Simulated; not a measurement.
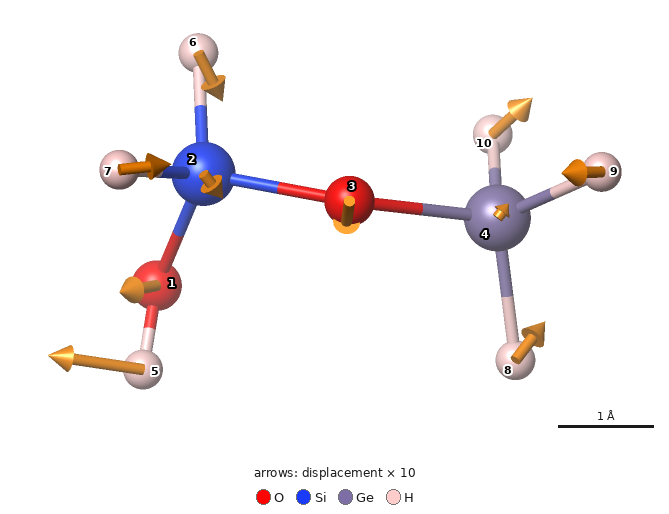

This is a relaxation of GeSiH6O2. The starting structure is drawn; orange arrows show the displacements, 10 times their true length. The two geometries are superimposed by the best rigid fit.

A ball-and-stick model, seen at a tilt.

The start comes from PBE-D4/def2-SVP.

Level of theory: RKS PBE0-D4/def2-TZVP.

Input file:
```yaml
crystal:
  periodic: [false, false, false]
  atoms:
    - {symbol: O, position_ang: [-1.201755, 1.252899, -1.235038]}
    - {symbol: Si, position_ang: [-0.156653, 1.397697, 0.072740]}
    - {symbol: O, position_ang: [0.024027, -0.041528, 0.902668]}
    - {symbol: Ge, position_ang: [0.593463, -1.646497, 0.302089]}
    - {symbol: H, position_ang: [-2.132839, 1.091082, -1.000639]}
    - {symbol: H, position_ang: [1.135941, 1.836805, -0.548875]}
    - {symbol: H, position_ang: [-0.666335, 2.378309, 1.091181]}
    - {symbol: H, position_ang: [-0.637840, -2.445712, -0.201570]}
    - {symbol: H, position_ang: [1.246660, -2.336587, 1.524181]}
    - {symbol: H, position_ang: [1.620431, -1.425768, -0.843436]}
basis:
  gaussian: {orbitals: def2-TZVP}
hamiltonian: {xc: pbe0, dispersion: d4}
relax: {f_tol: 0.005, max_steps: 150}
```

Run as
```bash
dft run in.yaml --threads 4 --pin off --events-out ev --progress --plain --max-ram 10444MiB
```

### What did the optimiser do to the structure, and how much energy did it gain?

The largest move after the best rigid fit is that of H5, 0.11 Å. By element the largest moves are H 0.11 Å, O 0.08 Å, Si 0.04 Å, Ge 0.02 Å. Some distances before and after: Si2–O3 1.671 → 1.628 Å, O1–Si2 1.680 → 1.644 Å, O3–Ge4 1.806 → 1.779 Å, Si2–H6 1.500 → 1.482 Å. Among the angles between lasting bonds that change: Si2–O3–Ge4 129.4° → 133.2°, Si2–O1–H5 114.9° → 117.7°. The energy falls by 0.076 eV in 8 accepted moves (10 points after the start). Largest force component: 1 eV/Å at the start, 0.0049 eV/Å at the end. The line search rejected the trial steps at points 3, 8 of the run, counted from 0. Cost: 32 s on 4 threads of Arm Neoverse V2, with other jobs on the host.
